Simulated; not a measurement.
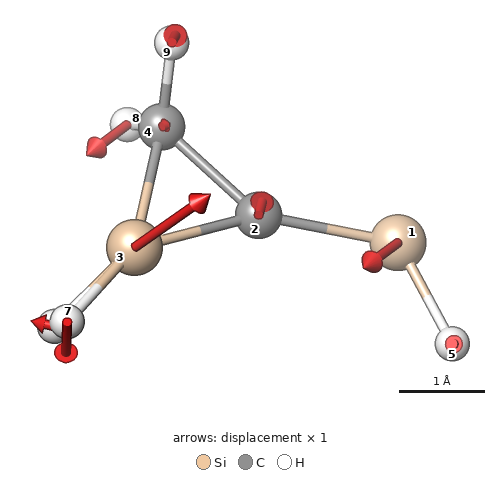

This is a relaxation of C2H5Si2 (charge +1). The starting structure is drawn; red arrows show the displacements, at their true length. The two geometries are superimposed by the best rigid fit.

A ball-and-stick model, seen from a free direction.



The calculation used an electronic-structure code, RKS PBE-D4/def2-SVP.

Input file:
```yaml
crystal:
  periodic: [false, false, false]
  atoms:
    - {symbol: Si, position_ang: [-0.835135, 1.347432, -0.967313]}
    - {symbol: C, position_ang: [0.030490, 0.097546, -0.156768]}
    - {symbol: Si, position_ang: [1.363875, -0.962264, -0.010377]}
    - {symbol: C, position_ang: [-0.052142, -0.833744, 1.116918]}
    - {symbol: H, position_ang: [-0.278614, 1.913986, -2.206163]}
    - {symbol: H, position_ang: [2.376707, -1.783740, -0.572291]}
    - {symbol: H, position_ang: [2.649667, -1.484313, -0.509684]}
    - {symbol: H, position_ang: [-0.823087, -1.602353, 1.116559]}
    - {symbol: H, position_ang: [0.062174, -0.354147, 2.087503]}
basis:
  gaussian: {orbitals: def2-SVP}
total_charge: 1
hamiltonian: {xc: pbe, dispersion: d4}
relax: {f_tol: 0.03, max_steps: 250}
```

Launched with:
```bash
dft run in.yaml --threads 2 --pin off --events-out ev --progress --plain --max-ram 4352MiB
```

Which element moves most?

Silicon: up to 1.34 Å, against 0.94 Å for hydrogen.

What did the optimiser do to the structure, and how much energy did it gain?

After 30 accepted moves (31 points after the start) the energy has fallen by 1096.0 kJ/mol. Largest force component: 39 eV/Å at the start, 0.028 eV/Å at the end. The line search rejected the trial step at point 23 of the run, counted from 0. The forces were under the threshold at step 28 (counted from 0), but the run went on from there. The atom that moves furthest after the best rigid fit is Si3 (1.34 Å). By element the largest moves are Si 1.34 Å, H 0.94 Å, C 0.57 Å. Among the contacts that change: Si3–H7 1.475 → 2.732 Å, Si3–H6 1.420 → 2.632 Å, Si1–Si3 3.330 → 2.312 Å, C2–Si3 1.710 → 2.134 Å. Bonds break: Si3–H6 (1.42 → 2.63 Å), Si3–H7 (1.47 → 2.73 Å). Among the angles between lasting bonds that change: Si1–C2–Si3 151.9° → 72.9°, C2–Si3–C4 53.2° → 37.7°, Si3–C4–H8 120.2° → 106.6°.

Cost: the run behind this (9 atoms in its input) took 51 s of wall time on 2 threads of Arm Neoverse V1. The host was shared, so the time is rough. The program was a development build.
